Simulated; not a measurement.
# AsH3 (arsine): methods side by side

AsH3 has 4 atoms, charge 0, and is taken as a singlet. SMILES: `[AsH3]`. Geometry: relaxed at PBE0-D4/def2-TZVP.

```jsonl
{"atom": "As", "x (Å)": "-0.2158", "y (Å)": "0.4876", "z (Å)": "-0.3460"}
{"atom": "H", "x (Å)": "0.3499", "y (Å)": "0.6303", "z (Å)": "1.0594"}
{"atom": "H", "x (Å)": "-1.0680", "y (Å)": "-0.7055", "z (Å)": "0.0611"}
{"atom": "H", "x (Å)": "0.9339", "y (Å)": "-0.4125", "z (Å)": "-0.7745"}
```

Quantity: the energy change with the As1–H4 bond stretched from 1.522 to 2.283 Å, in eV. The values are calculated.

```json
{"level": "HF/STO-3G (restricted)", "kind": "Hartree–Fock", "program": "unnamed code", "value (eV)": "4.00", "less FCI/STO-3G": "+1.38", "CPU time (all runs)": "1.5 s"}
{"level": "SVWN5/STO-3G (restricted)", "kind": "LDA", "program": "unnamed code", "value (eV)": "3.00", "less FCI/STO-3G": "+0.38", "CPU time (all runs)": "0.74 s"}
{"level": "BLYP/STO-3G (restricted)", "kind": "GGA", "program": "unnamed code", "value (eV)": "2.77", "less FCI/STO-3G": "+0.15", "CPU time (all runs)": "1.1 s"}
{"level": "revPBE/STO-3G (restricted)", "kind": "GGA", "program": "unnamed code", "value (eV)": "2.81", "less FCI/STO-3G": "+0.19", "CPU time (all runs)": "1.2 s"}
{"level": "B3LYP/STO-3G (restricted)", "kind": "global hybrid", "program": "unnamed code", "value (eV)": "3.07", "less FCI/STO-3G": "+0.45", "CPU time (all runs)": "1.2 s"}
{"level": "wB97X/STO-3G (restricted)", "kind": "range-separated hybrid", "program": "unnamed code", "value (eV)": "3.45", "less FCI/STO-3G": "+0.83", "CPU time (all runs)": "5.1 s"}
{"level": "B2PLYP/STO-3G (restricted)", "kind": "double hybrid", "program": "unnamed code", "value (eV)": "3.19", "less FCI/STO-3G": "+0.57", "CPU time (all runs)": "1.5 s"}
{"level": "MP2/STO-3G (restricted)", "kind": "perturbation theory", "program": "unnamed code", "value (eV)": "3.31", "less FCI/STO-3G": "+0.69", "CPU time (all runs)": "0.25 s"}
{"level": "CCSDTQ/STO-3G (restricted)", "kind": "coupled cluster or CI", "program": "unnamed code", "value (eV)": "2.62", "less FCI/STO-3G": "0.00", "CPU time (all runs)": "9.5 s"}
{"level": "FCI/STO-3G", "kind": "exact in the basis", "program": "unnamed code", "value (eV)": "2.62", "less FCI/STO-3G": "0.00", "CPU time (all runs)": "0.61 s"}
```

FCI/STO-3G is exact within its basis and frozen core, so for wave-function methods in that basis the difference is their error; functionals converge differently with the basis, so for them it is only a difference. Spin-restricted single references rise too steeply as a bond breaks, Hartree–Fock most of all. All-electron rows without a relativistic Hamiltonian named are non-relativistic. The first shape isn't each level's own minimum. The values span 2.62 to 4.00 eV. All rows use very small basis sets, so even the best lies far from the true value. In the correlated wave-function rows the outer d shell of As is correlated, in sets not made for it. CPU times are rough (shared hosts): they show what a rung costs within a factor of a few.

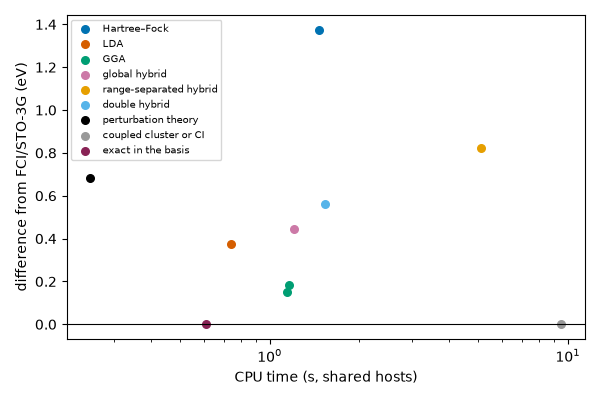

Difference from FCI/STO-3G against processor time, one point a level.

Hardware used for the timed run behind this: one thread of Intel Xeon Platinum 8488C (Sapphire Rapids). The machine was shared, and the program was a development build.
